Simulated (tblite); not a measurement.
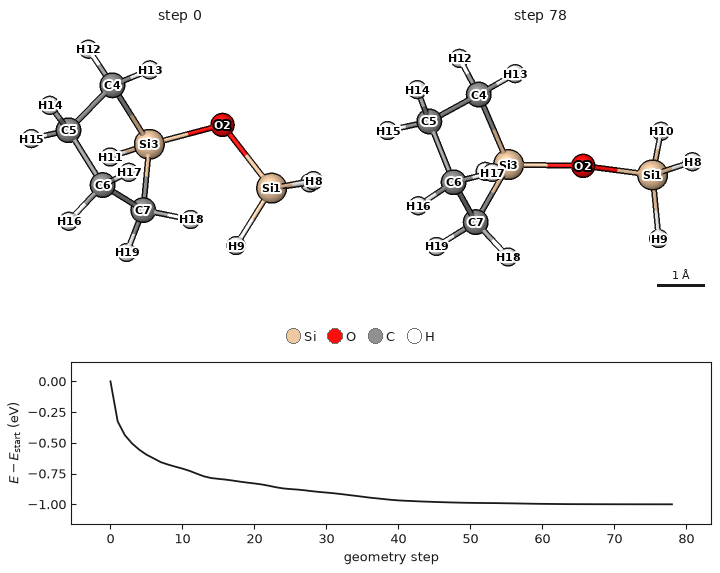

First and last geometry of a relaxation of C₄H₁₂OSi₂, with the history of the run. The picture is a ball-and-stick view, seen at a tilt.

Computed with GFN2-xTB geometry optimisation, gas phase (tblite). 

Q: What do the curves and the structures tell?

A: It converged. The atom that moves furthest after the best rigid fit is H9 (1.52 Å). By element the largest moves are H 1.52 Å, O 0.97 Å, C 0.66 Å, Si 0.56 Å. Among the contacts that change: Si1–Si3 2.846 → 3.196 Å, Si1–O2 1.737 → 1.619 Å, O2–Si3 1.687 → 1.621 Å, C5–C6 1.470 → 1.527 Å. Among the angles between lasting bonds that change: Si1–O2–Si3 112.4° → 161.0°, H12–C4–H13 115.9° → 107.1°, Si3–C7–H18 107.2° → 114.7°. Among other motions, torsion angles change about O2–Si3 by about 80°, Si1–O2 by about 70°. The energy falls by 0.999 eV in 78 geometry steps. The run took 0.98 s on 1 thread of Arm Neoverse N1, with other jobs on the host.

```csv
step,"E − E(0), eV"
0,0.0000
1,-0.3252
2,-0.4371
3,-0.5047
4,-0.5553
5,-0.5958
6,-0.6260
7,-0.6569
8,-0.6764
9,-0.6934
10,-0.7091
14,-0.7859
17,-0.8066
21,-0.8379
24,-0.8703
28,-0.8928
31,-0.9095
35,-0.9377
39,-0.9631
42,-0.9733
46,-0.9821
49,-0.9866
53,-0.9895
57,-0.9931
60,-0.9959
64,-0.9980
67,-0.9986
71,-0.9991
74,-0.9993
78,-0.9995
```
